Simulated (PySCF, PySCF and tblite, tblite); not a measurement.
# C5H6F3O+: a scan of pyramidal angle

Aim: follow energy and NMR parameters of C5H6F3O+ (`C[O+]1C(F)=C[C@H]1C(F)F`) along pyramidal angle.

Computed with tblite 0.8.0 (tight binding) and PySCF 2.14.0 (DFT, with response routines of our own); each step states its level. Atoms count from 0 throughout.

### Step 1. The starting structure

15 atoms, charge 1, multiplicity 1; geometry from: force field or distance geometry start.

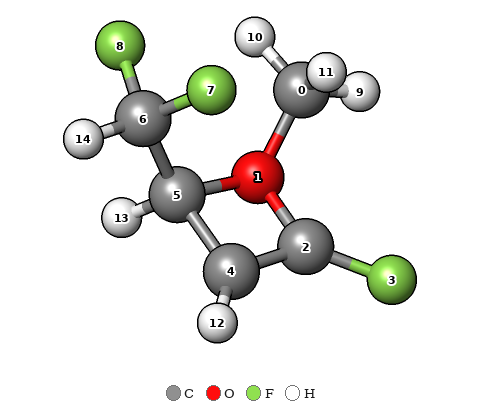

The starting geometry (carbon grey, oxygen red, fluorine green, hydrogen white), atoms numbered.

### Step 2. GFN2-xTB relaxation, start minimum

What the job is given:

```
{"job": {"xc": "GFN2-xTB", "basis": "xTB", "kind": "relax"}, "charge": 1, "multiplicity": 1}
C      1.558200    -0.555700     0.069800
O      0.765000     0.620600    -0.096300
C      0.307800     0.818100    -1.412600
F      0.913900     0.900200    -2.615100
C     -0.990400     0.957400    -1.028600
C     -0.580900     0.671200     0.400400
C     -1.138300    -0.573900     1.051700
F     -1.007900    -1.625000     0.216500
F     -0.384000    -0.858800     2.149400
H      2.535800    -0.370500    -0.357600
H      1.698300    -0.765400     1.131000
H      1.118700    -1.428900    -0.428700
H     -1.930500     1.153900    -1.536100
H     -0.680300     1.526300     1.082300
H     -2.189800    -0.461400     1.352000
```

On the command line:

```
$ OMP_NUM_THREADS=1 python ens_run.py task.json out
```

The driver reads the study from task.json and runs its stages one after another.

The program printed:

```text
step      E/eV     max force
  0    -855.93412    3.367
  1    -856.21748    1.391
  2    -856.27967    1.713
  3    -856.31461    0.661
  4    -856.33656    0.491
  5    -856.35691    0.356
  6    -856.36379    0.273
  7    -856.37180    0.212
  8    -856.37492    0.144
  9    -856.37779    0.124
 10    -856.37967    0.124
 11    -856.38150    0.136
 12    -856.38330    0.122
 13    -856.38508    0.115
 14    -856.38643    0.106
 15    -856.38759    0.089
 16    -856.38889    0.102
 17    -856.39030    0.128
 18    -856.39147    0.091
 19    -856.39228    0.066
 20    -856.39296    0.069
 21    -856.39370    0.087
 22    -856.39438    0.081
 23    -856.39486    0.061
 24    -856.39520    0.049
 25    -856.39553    0.058
 26    -856.39590    0.076
 27    -856.39631    0.068
 28    -856.39677    0.062
 29    -856.39731    0.074
 30    -856.39794    0.077
 31    -856.39855    0.066
 32    -856.39907    0.052
 33    -856.39953    0.063
 34    -856.39994    0.061
 35    -856.40030    0.055
 36    -856.40060    0.043
 37    -856.40085    0.040
 38    -856.40109    0.040
 39    -856.40128    0.034
 40    -856.40142    0.023
 41    -856.40150    0.018
 42    -856.40156    0.020
 43    -856.40162    0.021
 44    -856.40168    0.019
 45    -856.40173    0.017
 46    -856.40177    0.015
 47    -856.40180    0.014
 48    -856.40184    0.016
 49    -856.40189    0.019
 50    -856.40196    0.028
 51    -856.40206    0.031
 52    -856.40216    0.023
 53    -856.40224    0.022
 54    -856.40231    0.022
 55    -856.40238    0.030
 56    -856.40245    0.027
 57    -856.40249    0.013
 58    -856.40251    0.008
 59    -856.40252    0.011
 60    -856.40254    0.014
 61    -856.40257    0.015
 62    -856.40260    0.014
 63    -856.40263    0.012
 64    -856.40265    0.014
 65    -856.40267    0.014
 66    -856.40269    0.012
 67    -856.40271    0.010
 68    -856.40273    0.010
 69    -856.40273    0.011
 70    -856.40274    0.009
 71    -856.40276    0.006
 72    -856.40276    0.005
 73    -856.40277    0.003
 74    -856.40277    0.003
```

The energy fell by 0.469 eV, and the atoms moved 0.14 Å (root mean square).

### Step 3. Relaxed scan, pyramidal angle

What the job is given:

```
{"job": {"xc": "GFN2-xTB", "basis": "xTB", "coordinate": [["t", [5, 0, 2, 1], 0.3333333333333333], ["t", [0, 2, 5, 1], 0.3333333333333333], ["t", [2, 5, 0, 1], 0.3333333333333333]], "kind": "drive"}, "charge": 1, "multiplicity": 1}
C      1.659203    -0.562509     0.088799
O      0.785813     0.571971    -0.155261
C      0.183872     0.776090    -1.442669
F      0.920954     0.746565    -2.494438
C     -1.050139     1.006925    -1.019622
C     -0.613850     0.699443     0.391346
C     -1.176412    -0.590830     1.003664
F     -1.094648    -1.594573     0.113395
F     -0.447888    -0.939996     2.073658
H      2.578483    -0.358092    -0.463120
H      1.871893    -0.589512     1.157722
H      1.226338    -1.507336    -0.242430
H     -1.979798     1.297621    -1.463450
H     -0.639307     1.510945     1.126629
H     -2.228926    -0.458722     1.303863
```

The program printed:

```text
point  coordinate     E/eV
  0     34.900     -856.40273
  1     42.300     -856.32767
```

### Step 4. Relaxed scan, pyramidal angle

job is that of step 3.

The program printed:

```text
point  coordinate     E/eV
  0     25.800     -856.34305
  1     13.600     -856.19853
  2      0.300     -856.10706
  3    -13.300     -856.17274
  4    -25.800     -856.30069
  5    -35.200     -856.37281
  6    -42.700     -856.32247
```

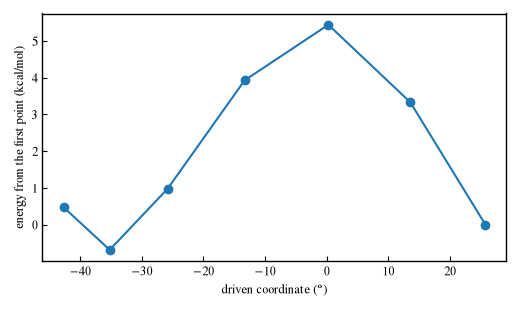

Energy along the scan.

### Step 5. Shieldings, coordinate held at -42.7: B3LYP/pcSseg-1

What the job is given:

```
{"job": {"kind": "nmr", "xc": "B3LYP", "basis": "pcSseg-1", "every": 1, "pop": false}, "charge": 1, "multiplicity": 1}
C      1.895611    -0.219638     0.082681
O      0.536622    -0.402798    -0.396541
C      0.156995     0.542328    -1.425947
F      0.785614     0.526021    -2.546432
C     -0.812587     1.158371    -0.771737
C     -0.525791     0.296902     0.425930
C     -1.598333    -0.725079     0.854534
F     -1.962694    -1.451055    -0.209606
F     -1.053527    -1.554103     1.756721
H      2.563800    -0.589388    -0.698349
H      2.115246     0.826546     0.297256
H      2.015541    -0.836870     0.974544
H     -1.542184     1.910695    -0.993342
H     -0.088678     0.777695     1.305230
H     -2.486804    -0.238939     1.290388
```

The program printed:

```text
coarse grid: 13496 points
cycle   1  E = -568.2037356555  dE =  1.905e+00  |g| = 9.265e-01  |ddm| = 3.405e+00
cycle   2  E = -567.9914505273  dE =  2.123e-01  |g| = 1.474e+00  |ddm| = 1.538e+00
cycle   3  E = -568.3557639021  dE = -3.643e-01  |g| = 7.919e-02  |ddm| = 9.357e-01
cycle   4  E = -568.3562768764  dE = -5.130e-04  |g| = 5.667e-02  |ddm| = 8.276e-02
cycle   5  E = -568.3568717614  dE = -5.949e-04  |g| = 1.701e-02  |ddm| = 4.401e-02
cycle   6  E = -568.3569222961  dE = -5.053e-05  |g| = 3.997e-03  |ddm| = 1.308e-02
cycle   7  E = -568.3569253209  dE = -3.025e-06  |g| = 1.284e-03  |ddm| = 3.746e-03
final grid: 134296 points
cycle   8  E = -568.4488348897  dE = -3.966e-05  |g| = 9.915e-03  |ddm| = 2.432e-02
cycle   9  E = -568.4488065091  dE =  2.838e-05  |g| = 1.634e-02  |ddm| = 1.435e-02
cycle  10  E = -568.4488516115  dE = -4.510e-05  |g| = 1.731e-03  |ddm| = 9.816e-03
cycle  11  E = -568.4488523025  dE = -6.910e-07  |g| = 3.906e-04  |ddm| = 1.545e-03
cycle  12  E = -568.4488523302  dE = -2.775e-08  |g| = 1.436e-04  |ddm| = 3.415e-04
cycle  13  E = -568.4488523345  dE = -4.270e-09  |g| = 2.646e-05  |ddm| = 1.002e-04
cycle  14  E = -568.4488523347  dE = -1.403e-10  |g| = 9.539e-06  |ddm| = 2.621e-05
converged SCF energy = -568.4488523347

GIAO shielding tensors (ppm)
atom      isotropic    diamagn.    paramagn.     s11        s22        s33       span
  0 C      105.500     246.817    -141.317     58.982     77.485    180.032    121.050
  1 O      192.894     402.372    -209.478    143.518    184.025    251.137    107.619
  2 C       14.368     254.291    -239.924    -74.053     46.002     71.153    145.206
  3 F      228.642     469.668    -241.026    178.674    218.328    288.924    110.250
  4 C       82.361     258.186    -175.825     17.134     98.087    131.861    114.727
  5 C       70.991     252.636    -181.645     27.976     66.532    118.464     90.488
  6 C       63.818     234.986    -171.168     46.296     64.418     80.741     34.445
  7 F      314.928     472.936    -158.007    216.727    323.902    404.155    187.428
  8 F      309.781     471.719    -161.938    201.950    328.768    398.625    196.675
  9 H       26.451      27.462      -1.011     23.061     23.925     32.368      9.307
 10 H       27.560      29.076      -1.516     24.285     25.200     33.196      8.911
 11 H       26.530      28.491      -1.962     22.941     24.155     32.492      9.551
 12 H       25.882      29.725      -3.843     23.414     24.245     29.988      6.574
 13 H       26.187      31.352      -5.166     23.947     26.273     28.340      4.392
 14 H       25.009      25.987      -0.978     21.981     23.945     29.099      7.118
```

It took 23 s on 1 thread of Arm Neoverse V1, shared host; peak memory 0.82 GiB.

In short: HOMO -13.37 eV, LUMO -5.84 eV.

### Step 6. Shieldings, coordinate held at 0.3: B3LYP/pcSseg-1

What the job is given:

```
{"job": {"kind": "nmr", "xc": "B3LYP", "basis": "pcSseg-1", "every": 1, "pop": false}, "charge": 1, "multiplicity": 1}
C      1.845243    -0.511213     0.113823
O      0.635391     0.164458    -0.296453
C      0.096611     0.688145    -1.498212
F      0.770740     0.621655    -2.587875
C     -1.040888     1.123472    -0.966208
C     -0.605977     0.601702     0.384749
C     -1.358916    -0.607196     0.964607
F     -1.367543    -1.591295     0.052475
F     -0.679604    -1.056580     2.032187
H      2.655597    -0.150948    -0.521455
H      2.040810    -0.253189     1.154773
H      1.723880    -1.592174     0.005490
H     -1.918550     1.619690    -1.321189
H     -0.397816     1.338962     1.166296
H     -2.391895    -0.364297     1.258503
```

The program printed:

```text
coarse grid: 13496 points
cycle   1  E = -568.2041649318  dE =  1.938e+00  |g| = 9.161e-01  |ddm| = 3.382e+00
cycle   2  E = -567.9923783224  dE =  2.118e-01  |g| = 1.456e+00  |ddm| = 1.468e+00
cycle   3  E = -568.3529044985  dE = -3.605e-01  |g| = 9.132e-02  |ddm| = 9.029e-01
cycle   4  E = -568.3532635823  dE = -3.591e-04  |g| = 7.832e-02  |ddm| = 1.031e-01
cycle   5  E = -568.3544736136  dE = -1.210e-03  |g| = 1.350e-02  |ddm| = 5.662e-02
cycle   6  E = -568.3545028016  dE = -2.919e-05  |g| = 4.622e-03  |ddm| = 1.255e-02
cycle   7  E = -568.3545071820  dE = -4.380e-06  |g| = 1.223e-03  |ddm| = 4.045e-03
final grid: 134296 points
cycle   8  E = -568.4453489667  dE = -4.216e-05  |g| = 9.755e-03  |ddm| = 2.400e-02
cycle   9  E = -568.4453250660  dE =  2.390e-05  |g| = 1.543e-02  |ddm| = 1.457e-02
cycle  10  E = -568.4453651495  dE = -4.008e-05  |g| = 1.828e-03  |ddm| = 9.879e-03
cycle  11  E = -568.4453659367  dE = -7.872e-07  |g| = 3.863e-04  |ddm| = 1.665e-03
cycle  12  E = -568.4453659637  dE = -2.696e-08  |g| = 1.469e-04  |ddm| = 3.258e-04
cycle  13  E = -568.4453659679  dE = -4.280e-09  |g| = 2.831e-05  |ddm| = 9.836e-05
cycle  14  E = -568.4453659681  dE = -1.421e-10  |g| = 1.134e-05  |ddm| = 2.393e-05
converged SCF energy = -568.4453659681

GIAO shielding tensors (ppm)
atom      isotropic    diamagn.    paramagn.     s11        s22        s33       span
  0 C      109.390     245.833    -136.443     65.399     79.915    182.857    117.459
  1 O      223.100     407.322    -184.222    145.091    199.274    324.935    179.843
  2 C       18.767     252.292    -233.525    -71.386     42.080     85.608    156.994
  3 F      236.159     469.222    -233.063    179.347    233.759    295.370    116.023
  4 C       87.670     261.355    -173.685     30.898    100.894    131.218    100.321
  5 C       78.292     250.355    -172.063     51.535     65.113    118.228     66.693
  6 C       63.932     236.657    -172.725     47.299     63.231     81.265     33.966
  7 F      319.176     475.197    -156.020    217.481    330.442    409.607    192.125
  8 F      306.299     473.282    -166.983    198.314    322.673    397.910    199.596
  9 H       26.441      27.513      -1.072     22.835     23.936     32.551      9.715
 10 H       26.641      28.701      -2.060     23.369     24.070     32.485      9.117
 11 H       26.551      28.764      -2.213     22.825     24.569     32.258      9.433
 12 H       26.152      29.655      -3.503     23.541     24.414     30.502      6.961
 13 H       25.743      29.596      -3.853     23.314     25.022     28.891      5.577
 14 H       24.926      26.316      -1.390     21.724     23.768     29.285      7.560
```

Wall time 23 s (1 thread of Arm Neoverse V1, shared host); peak memory 0.86 GiB.

Key values: HOMO -12.86 eV, LUMO -5.49 eV.

### Step 7. Shieldings, coordinate held at 42.3: B3LYP/pcSseg-1

What the job is given:

```
{"job": {"kind": "nmr", "xc": "B3LYP", "basis": "pcSseg-1", "every": 1, "pop": false}, "charge": 1, "multiplicity": 1}
C      1.588754    -0.565870     0.036476
O      0.839804     0.681770    -0.082553
C      0.259180     0.836147    -1.401173
F      1.042692     0.884632    -2.419099
C     -1.010261     0.929190    -1.048678
C     -0.612544     0.699027     0.383336
C     -1.140520    -0.577543     1.052414
F     -1.094672    -1.617692     0.202916
F     -0.390492    -0.887315     2.118203
H      2.529962    -0.403427    -0.493404
H      1.799471    -0.733146     1.093367
H      1.064457    -1.416889    -0.395628
H     -1.943749     1.095728    -1.546346
H     -0.726615     1.542803     1.074637
H     -2.185793    -0.428636     1.373142
```

The program printed:

```text
coarse grid: 13496 points
cycle   1  E = -568.1996843969  dE =  1.903e+00  |g| = 9.321e-01  |ddm| = 3.406e+00
cycle   2  E = -567.9818493895  dE =  2.178e-01  |g| = 1.484e+00  |ddm| = 1.481e+00
cycle   3  E = -568.3529519689  dE = -3.711e-01  |g| = 7.963e-02  |ddm| = 9.120e-01
cycle   4  E = -568.3534605030  dE = -5.085e-04  |g| = 5.713e-02  |ddm| = 8.504e-02
cycle   5  E = -568.3540874195  dE = -6.269e-04  |g| = 1.767e-02  |ddm| = 4.619e-02
cycle   6  E = -568.3541418497  dE = -5.443e-05  |g| = 4.396e-03  |ddm| = 1.346e-02
cycle   7  E = -568.3541456274  dE = -3.778e-06  |g| = 1.112e-03  |ddm| = 3.875e-03
final grid: 134296 points
cycle   8  E = -568.4465409267  dE = -4.933e-05  |g| = 9.335e-03  |ddm| = 2.738e-02
cycle   9  E = -568.4465155787  dE =  2.535e-05  |g| = 1.548e-02  |ddm| = 1.343e-02
cycle  10  E = -568.4465558743  dE = -4.030e-05  |g| = 1.521e-03  |ddm| = 9.067e-03
cycle  11  E = -568.4465563855  dE = -5.112e-07  |g| = 4.298e-04  |ddm| = 1.421e-03
cycle  12  E = -568.4465564204  dE = -3.494e-08  |g| = 1.456e-04  |ddm| = 3.585e-04
cycle  13  E = -568.4465564248  dE = -4.356e-09  |g| = 2.743e-05  |ddm| = 1.057e-04
cycle  14  E = -568.4465564249  dE = -1.446e-10  |g| = 9.416e-06  |ddm| = 2.635e-05
converged SCF energy = -568.4465564249

GIAO shielding tensors (ppm)
atom      isotropic    diamagn.    paramagn.     s11        s22        s33       span
  0 C      105.879     248.778    -142.899     62.575     79.241    175.822    113.247
  1 O      184.727     401.496    -216.769    127.219    174.352    252.609    125.390
  2 C       15.295     254.955    -239.660    -72.535     44.582     73.839    146.374
  3 F      228.343     469.580    -241.237    169.329    221.632    294.068    124.739
  4 C       82.354     258.944    -176.590     17.083     97.495    132.486    115.403
  5 C       78.033     252.511    -174.478     46.153     67.048    120.898     74.745
  6 C       62.200     239.489    -177.289     45.526     64.120     76.954     31.428
  7 F      305.115     475.554    -170.439    215.263    307.531    392.550    177.288
  8 F      313.229     473.487    -160.257    209.976    315.546    414.165    204.189
  9 H       26.625      27.904      -1.279     23.048     24.353     32.474      9.426
 10 H       26.258      28.883      -2.625     22.279     25.283     31.213      8.933
 11 H       26.723      30.475      -3.752     22.579     27.148     30.442      7.864
 12 H       25.878      29.484      -3.605     23.239     24.350     30.046      6.807
 13 H       25.500      28.738      -3.238     22.811     24.816     28.874      6.063
 14 H       24.796      26.282      -1.486     21.790     23.485     29.112      7.321
```

Wall time 23 s (1 thread of Arm Neoverse V1, shared host); peak memory 0.82 GiB.

This run: HOMO -13.38 eV, LUMO -5.81 eV.

### Step 8. Shieldings, coordinate held at -25.8: B3LYP/pcSseg-1

What the job is given:

```
{"job": {"kind": "nmr", "xc": "B3LYP", "basis": "pcSseg-1", "every": 1, "pop": false}, "charge": 1, "multiplicity": 1}
C      1.906598    -0.370624     0.120445
O      0.570398    -0.101346    -0.354441
C      0.138564     0.706054    -1.447421
F      0.823851     0.729228    -2.532831
C     -0.957205     1.178073    -0.864605
C     -0.591829     0.443473     0.404554
C     -1.495072    -0.710100     0.874978
F     -1.712909    -1.543672    -0.150648
F     -0.836066    -1.394800     1.824507
H      2.467237    -0.762483    -0.729778
H      2.391969     0.525738     0.512040
H      1.824103    -1.136130     0.893248
H     -1.801144     1.763038    -1.166019
H     -0.269675     1.051922     1.254332
H     -2.458609    -0.357072     1.276055
```

The program printed:

```text
coarse grid: 13496 points
cycle   1  E = -568.2076956526  dE =  1.922e+00  |g| = 9.179e-01  |ddm| = 3.387e+00
cycle   2  E = -567.9973939710  dE =  2.103e-01  |g| = 1.458e+00  |ddm| = 1.488e+00
cycle   3  E = -568.3571168095  dE = -3.597e-01  |g| = 8.666e-02  |ddm| = 9.115e-01
cycle   4  E = -568.3575081059  dE = -3.913e-04  |g| = 7.135e-02  |ddm| = 9.523e-02
cycle   5  E = -568.3584994560  dE = -9.914e-04  |g| = 1.441e-02  |ddm| = 5.229e-02
cycle   6  E = -568.3585341972  dE = -3.474e-05  |g| = 4.225e-03  |ddm| = 1.247e-02
cycle   7  E = -568.3585377430  dE = -3.546e-06  |g| = 1.293e-03  |ddm| = 3.863e-03
final grid: 134296 points
cycle   8  E = -568.4499031526  dE = -4.053e-05  |g| = 9.355e-03  |ddm| = 2.302e-02
cycle   9  E = -568.4498805025  dE =  2.265e-05  |g| = 1.493e-02  |ddm| = 1.405e-02
cycle  10  E = -568.4499181448  dE = -3.764e-05  |g| = 1.742e-03  |ddm| = 9.562e-03
cycle  11  E = -568.4499188547  dE = -7.099e-07  |g| = 3.833e-04  |ddm| = 1.587e-03
cycle  12  E = -568.4499188818  dE = -2.703e-08  |g| = 1.429e-04  |ddm| = 3.296e-04
cycle  13  E = -568.4499188859  dE = -4.100e-09  |g| = 2.742e-05  |ddm| = 9.754e-05
cycle  14  E = -568.4499188860  dE = -1.378e-10  |g| = 1.119e-05  |ddm| = 2.424e-05
converged SCF energy = -568.4499188860

GIAO shielding tensors (ppm)
atom      isotropic    diamagn.    paramagn.     s11        s22        s33       span
  0 C      111.051     245.844    -134.793     68.998     81.457    182.696    113.698
  1 O      208.081     405.602    -197.521    146.667    187.362    290.213    143.545
  2 C       18.344     252.846    -234.502    -71.120     44.824     81.329    152.449
  3 F      235.665     469.290    -233.625    179.139    234.573    293.283    114.144
  4 C       83.856     260.654    -176.798     22.427     98.653    130.487    108.060
  5 C       77.566     250.968    -173.402     45.565     69.005    118.127     72.562
  6 C       63.599     235.317    -171.718     46.720     63.334     80.744     34.023
  7 F      317.854     473.775    -155.921    214.722    329.113    409.727    195.005
  8 F      310.243     472.746    -162.503    202.415    330.426    397.887    195.471
  9 H       26.507      27.664      -1.156     23.001     23.977     32.544      9.543
 10 H       27.164      28.373      -1.209     23.951     24.306     33.235      9.285
 11 H       26.512      28.770      -2.258     22.364     25.032     32.140      9.776
 12 H       26.073      29.681      -3.608     23.491     24.425     30.304      6.813
 13 H       25.928      30.499      -4.570     23.782     25.567     28.436      4.653
 14 H       24.983      26.091      -1.108     21.913     23.826     29.209      7.296
```

Run time: 22 s. Hardware: 1 thread of Arm Neoverse V1, shared host; peak memory 0.82 GiB.

This run: HOMO -13.07 eV, LUMO -5.66 eV.

[end of part 1 of 3]
